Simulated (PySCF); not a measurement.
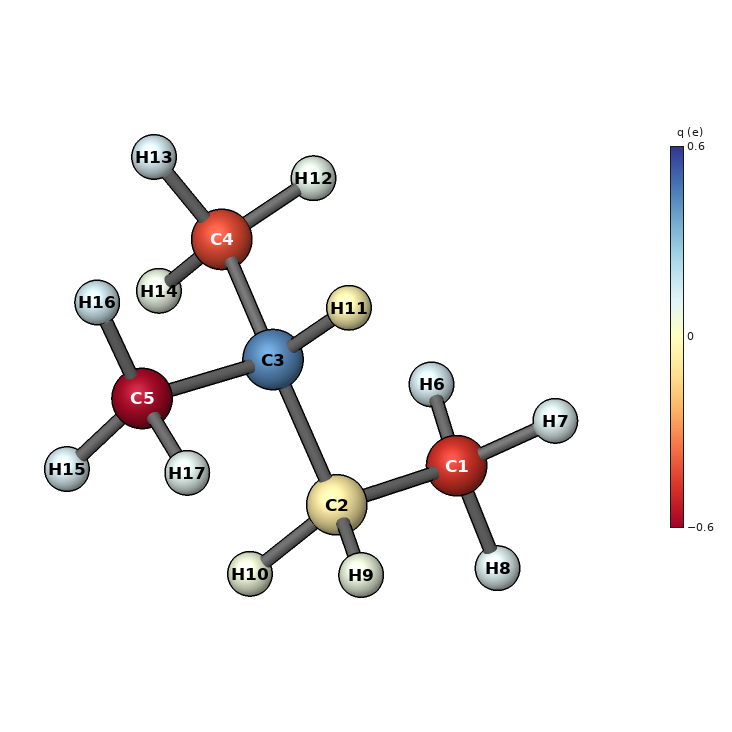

Atoms are coloured by their ESP-fitted charges. Geometry: a distorted geometry made from a computed GFN2-xTB structure, not a minimum. Properties computed with PBE0/pcSseg-1, gas phase (PySCF 2.14.0).

Q: Which atom carries the highest charge (most positive or least negative)?

A: C3 (0.43 e).

Q: And the lowest?

A: C5 (−0.57 e).

Give the ESP-fitted charges atom by atom.

```
atom  value (e)
  C1      −0.47
  C2      −0.07
  C3       0.43
  C4      −0.43
  C5      −0.57
  H6       0.13
  H7       0.11
  H8       0.11
  H9       0.07
 H10       0.06
 H11      −0.04
 H12       0.09
 H13       0.13
 H14       0.08
 H15       0.13
 H16       0.15
 H17       0.10
```

The PBE0/pcSseg-1 NMR shielding run behind this (17 atoms in its input) took 14 s of wall time on one thread (processor not recorded).
